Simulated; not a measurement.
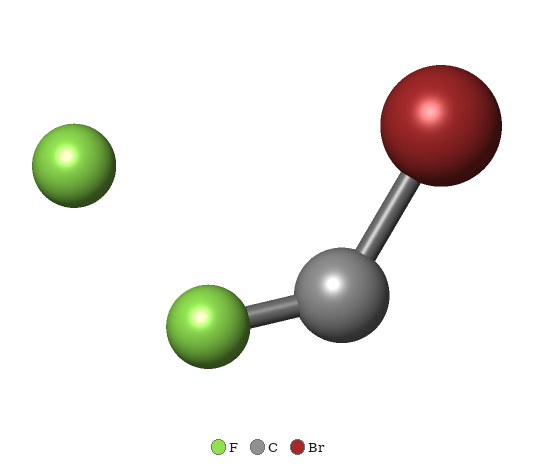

The species has charge +1 and is a spin singlet. Computed geometry: PBE0-D4/def2-TZVP optimisation. No frequency run is at hand to confirm it as a minimum. Method: RKS PBE0-D4/def2-TZVPP.

What is the HOMO energy (Kohn–Sham orbital)?

−15.35 eV.

What is the LUMO energy (Kohn–Sham orbital)?

−12.71 eV.

Time and hardware: a run of the PBE0-D4/def2-TZVPP calculation behind this (4 atoms in its input) took 2.2 s on 2 threads of Arm Neoverse V2. The host was shared with other jobs. The program was a development build.
